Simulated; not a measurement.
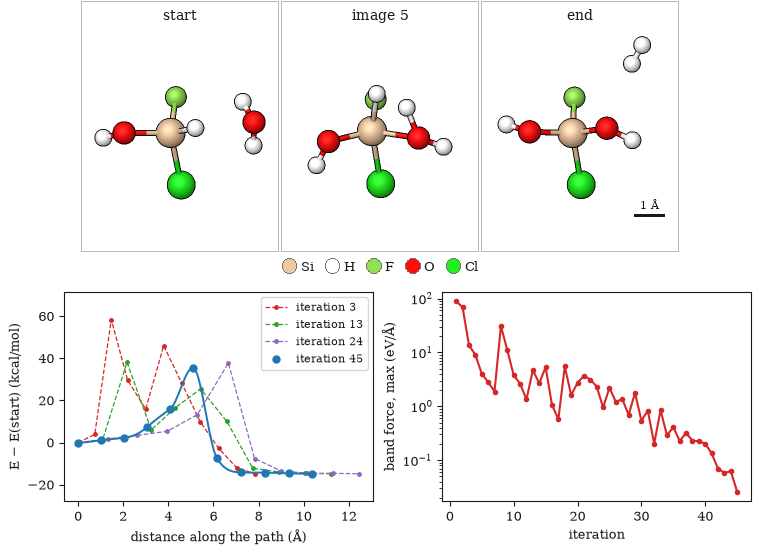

NEB run on SiH₄O₂ClF, made up at the start of SiH$_{2}$OClF and H₂O. Images are numbered from 0 (start) to 10 (end). The plot follows the band through its iterations. A ball-and-stick model, seen at a tilt.

The calculation used RKS B3LYP-D4/def2-SVP. Settings: 9 movable images; climbing image; force threshold 0.03 eV/Å; iteration limit 60; starting path through a guess of the saddle point.

How did the profile develop, and is the result final?

Answer. The result is final at these settings. The band converged in 45 iterations. The largest component of the band force went from 89 to 0.026 eV/Å. The climbing image converged on the top of the path. Its vibrational analysis gives one imaginary mode (1348i cm⁻¹), as a transition state must have. The first iteration put the highest image at 520.5 kcal/mol. The energy climbs by 35.5 kcal/mol to image 5 and then falls by 50.3 kcal/mol, so the end point sits at −14.8 kcal/mol.

Limits of the set-up: the start holds two separate molecules, 2.3 Å apart at their closest, whose relative position is a soft coordinate.

The run took 12 min on 2 threads of AMD EPYC 7R43 64-Core Processor (Zen 3) (shared host), peak memory 0.24 GiB.
